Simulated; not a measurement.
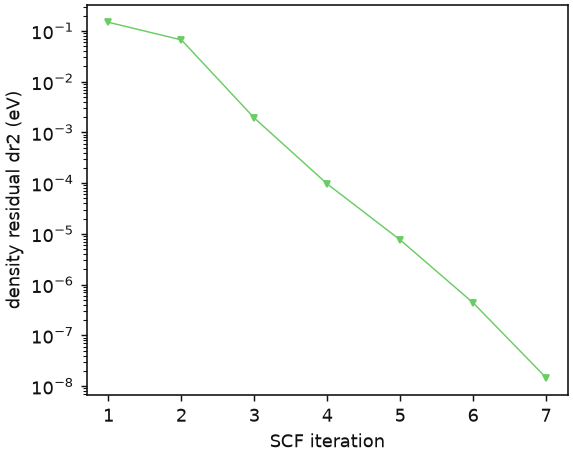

The plot shows the SCF iterations of a calculation: density residual dr2. The starting density is a sum of atomic densities corrected by a trained network.

Si2Ag (3 atoms in the cell), run with an electronic-structure code.

```
crystal:
  lattice:
    - [2.903644, 0.0, 0.0]
    - [0.0, 2.903644, 0.0]
    - [0.0, 0.0, 5.990946]
  atoms:
    - { symbol: Si, position: [0.5, 0.5, 0.295] }
    - { symbol: Si, position: [0.5, 0.5, 0.705] }
    - { symbol: Ag, position: [0.0, 0.0, 0.0] }
  symmetry: { tolerance: 0.0003 }
kpoints:
  mp_grid: { grid: [6, 6, 3], shift: [0, 0, 0] }
magnetization:
  spin_polarized: false
scf:
  occupations: { method: methfessel_paxton, width: 5.0 }
  max_iter: 75
hamiltonian:
  pseudopotentials: { kind: paw }
  xc: pbe
basis:
  ecutwfc: 420
output:
  forces: true
  stress: true
  eigenvalues: true
```

Run as:
```bash
dft run input.yaml --threads 1 --pin off --max-ram 2560MiB --backend cpu --events-out ev --progress --plain --runs-dir out
```

### Was self-consistency reached?

The run converged; it took 7 iterations. The residual falls at every step.

### Is anything amiss with this input?

The input holds a fault (a smearing of electronvolts). The SCF closed all the same, which doesn't make the results meaningful for the real system.

The run behind this (3 atoms in its input) needed 0.83 s on one thread of AMD EPYC 9R45 (Zen 5). The host was shared, so the time is rough. The program was a development build.
